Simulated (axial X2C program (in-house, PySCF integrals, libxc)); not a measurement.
# RbH⁻: relativistic diatomic calculation

- system: RbH⁻, single determinant with M_S = 1/2 and |Λ| = 0.
- method: HF, spin-free X2C-1e, Rb dyall-acv3z, H dyall-av3z (cores contracted) (axial X2C program (in-house, PySCF integrals, libxc))

## Results in brief

- outcome: converged
- bond length rₑ: 2.583 Å
- ωₑ: 734.9 cm⁻¹
- energy at the minimum: −2979.69325 hartree
- depth below the fragments: 1.19 eV
- largest ⟨S²⟩ along the curve: 0.75
- hardware: 1 thread of Intel Xeon (Granite Rapids), 64 GiB of memory available, shared host
- wall time: 0.97 s
- peak memory: 0.68 GiB

## Notes

Hartree–Fock lacks correlation, so it usually binds too weakly. Limits: 5 of the 10 points asked for were kept.

## Input
```
{"zs": [37, 1], "q": -1, "bas": ["dyall-acv3z", "dyall-av3z"], "levels": ["PBE0", "HF", "M06"], "cc": true, "r0": 2.42, "thr": -2.0, "nmax": 90, "npts": 10, "nst": 2, "ntry": 6}
```

The line is the task of a batch: nuclear charges, charge, bases, the levels to run, a first guess of the distance and further settings. This report covers HF without spin-orbit coupling. The log is that of the reference distance 2.498 Å.

Launched within a batch (the task file carries these settings):
```bash
python <driver script> task.json out
```

## Log
```
spin-free X2C-1e  HF
basis functions 163  fitting functions 843  grid points 5069
iter        total energy     max residual
   1      -2979.678364833     1.90e-01
   2      -2979.692324185     3.30e-03
   3      -2979.692808836     9.23e-04
   4      -2979.692900653     4.36e-04
   5      -2979.692932638     2.74e-04
   6      -2979.692954442     1.38e-04
   7      -2979.692961161     1.13e-04
   8      -2979.692963312     7.95e-05
   9      -2979.692964343     5.22e-05
  10      -2979.692964784     2.91e-05
  11      -2979.692964902     8.56e-06
  12      -2979.692964925     4.15e-06
  13      -2979.692964938     2.39e-06
  14      -2979.692964944     1.16e-06
  15      -2979.692964945     5.03e-07
converged
one-electron -4153.17872987  Coulomb 1265.83128864  exact exchange -100.18361691  xc functional 0.00000000  nuclear repulsion 7.83809320
correlated 11  virtual 229  natural virtual 90  E(MP2) -0.222114867  MP2 remainder -0.005936373
iter   CCSD correlation   residual
   1     -0.234247269   9.56e-02
   2     -0.240401320   3.63e-02
   3     -0.240560395   1.24e-02
   4     -0.240501445   5.68e-03
   5     -0.240509189   1.93e-03
   6     -0.240515612   6.21e-04
   7     -0.240518283   2.32e-04
   8     -0.240517927   6.83e-05
   9     -0.240517337   2.44e-05
  10     -0.240517454   8.30e-06
  11     -0.240517513   2.60e-06
  12     -0.240517539   8.54e-07
  13     -0.240517544   3.47e-07
(T) -0.006313939727624488  T1 0.0251  D1 0.0784  max T2 0.064
```

## The points of the curve

```tsv
R (Å)	E (hartree)	dipole (D; origin at the first atom, positive when the second is positive)	highest filled (eV)	lowest empty (eV)
2.348	−2979.690725	6.32	−0.26	1.28
2.423	−2979.692166	5.52	−0.28	1.29
2.498	−2979.692965	4.74	−0.31	1.29
2.585	−2979.693246	3.86	−0.35	1.29
2.673	−2979.692975	3.00	−0.38	1.30
```

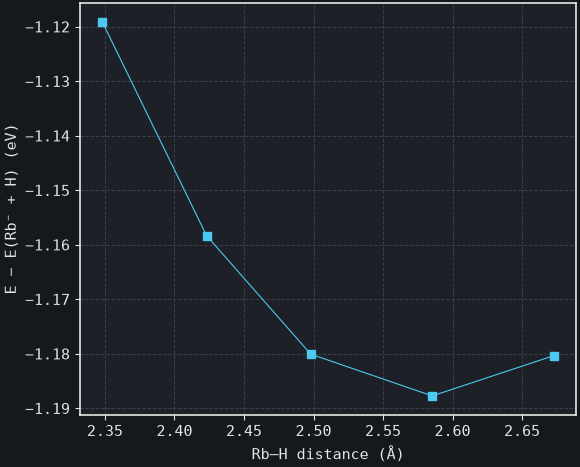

*Energy at 5 bond lengths, for one set of occupations held fixed; the line joins the points.*

A polynomial of degree 3 through 5 points gives rₑ = 2.583 Å, ωₑ = 734.9 cm⁻¹ and Bₑ = 2.537 cm⁻¹. The minimum lies 1.19 eV below Rb⁻ + H, each computed as one determinant at the same level.

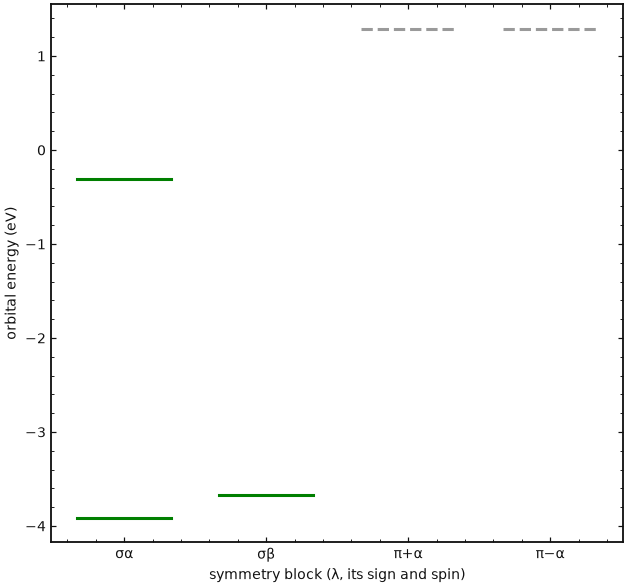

*Orbital energies near the frontier at 2.50 Å, filled (solid) and empty (dashed); a label such as π−α means λ = −1 and α spin.*

The highest filled orbital (σα; 57 % Rb s, 40 % Rb p) lies at −0.31 eV, the lowest empty one (π+α; 100 % Rb p) at 1.29 eV.
